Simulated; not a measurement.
# Where in k electrons pass: Σ3(111) grain boundary in bcc W with Co (substitutional)

Electrons pass Σ3(111) grain boundary in bcc W with Co (substitutional) along the stacking direction (PBE). Each point is one wave vector in the plane, which is kept on the way through; each spin is counted by itself, at the Fermi level. The mesh has 16 × 16 points. Spin–orbit coupling is left out. The cell repeats in the plane, so there is one such atom to every 17 Å².

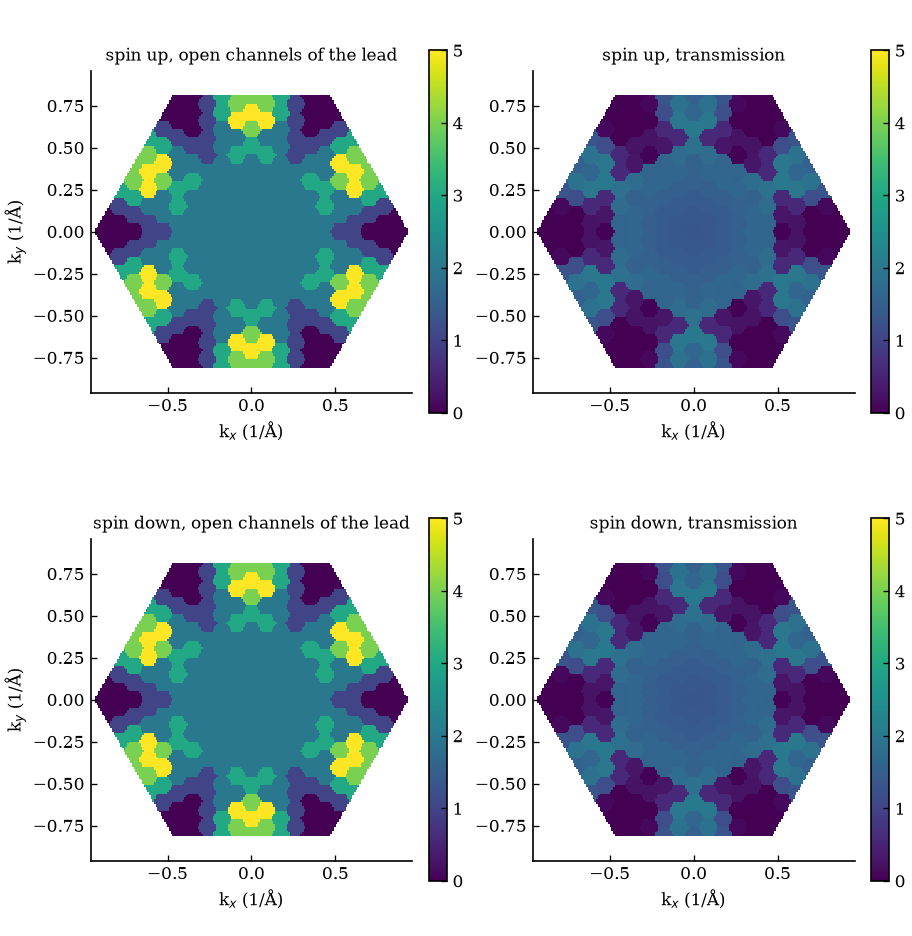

Averaged over the zone for spin up the lead offers 2.12 channels a cell and 1.0 pass, 48 %. Over 12 % of the zone the lead has no channel at this energy, so nothing can pass there. Averaged over the zone for spin down the lead offers 2.12 channels a cell and 1.0 pass, 48 %. Over 12 % of the zone the lead has no channel at this energy, so nothing can pass there.

Values given without a source come from calculations.

The run (SCF and transmission, PBE, spin-polarised, CoW46, 47 atoms, k-mesh 7×7×1, cutoff 420 eV) took 20 min on 4 threads of Arm Neoverse V1, shared host.
